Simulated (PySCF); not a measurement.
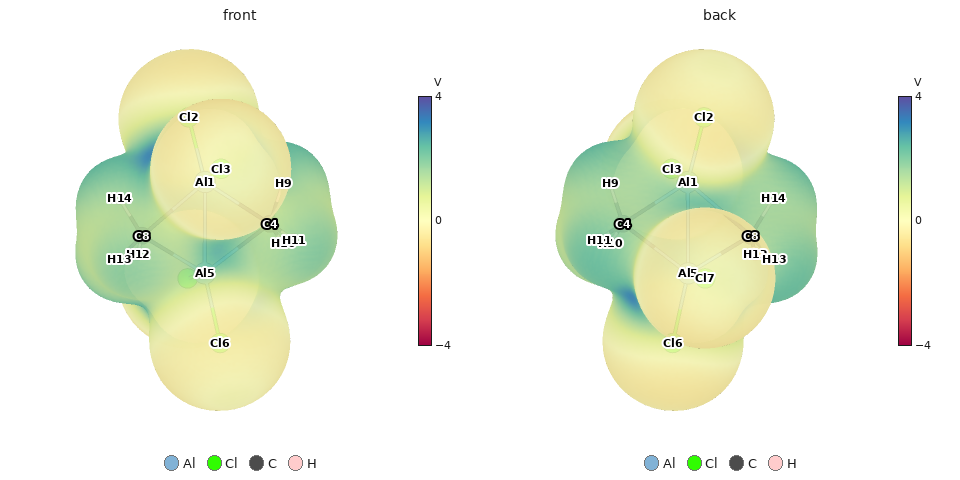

Figure. C2H6Al2Cl4 ((Cl2Al-mu-Me)2). The electrostatic potential painted on the density surface at 0.004 e/bohr³, seen from the front and from behind; red is negative and blue positive.

Geometry: PBE0-D3(BJ)/def2-SVP.

Level of theory: PBE0/pcSseg-1 Al:pcSseg-2, SCF density, gas phase, non-relativistic in PySCF.

```xyz
14

Al   -0.8698    0.9059    0.2012
Cl   -2.9133    0.4760   -0.0776
Cl   -0.2956    2.8372    0.7968
C     0.1700    0.4973   -1.5739
Al    0.7885   -0.9764   -0.2191
Cl    2.8683   -0.7607   -0.0019
Cl    0.0131   -2.8443   -0.8088
C    -0.0554   -0.4092    1.6163
H    -0.7515    0.9413   -2.0001
H     0.3238   -0.3300   -2.2943
H     0.9865    1.2235   -1.6982
H     0.7086    0.1202    2.2041
H     0.0475   -1.4955    1.8075
H    -1.0402   -0.2293    2.0913
```

Question: Which sites attract a positive test charge, and which a negative one?

Answer: A positive charge is drawn to the negative regions and a negative charge to the positive ones. The most negative region (about −0.5 V) lies over Cl2, Cl3, Cl6 and Cl7, the most positive (about +3.0 V) over Al1 and Al5.

Question: What dipole moment does the calculation give?

Answer: Its dipole moment is 0.22 D.

Run time: the PBE0/pcSseg-1 Al:pcSseg-2 NMR shielding run behind this (14 atoms in its input) took 46 s of wall time on one thread of Arm Neoverse V2, with a peak memory of 1.2 GiB. The host was shared with other jobs, which can slow a run.
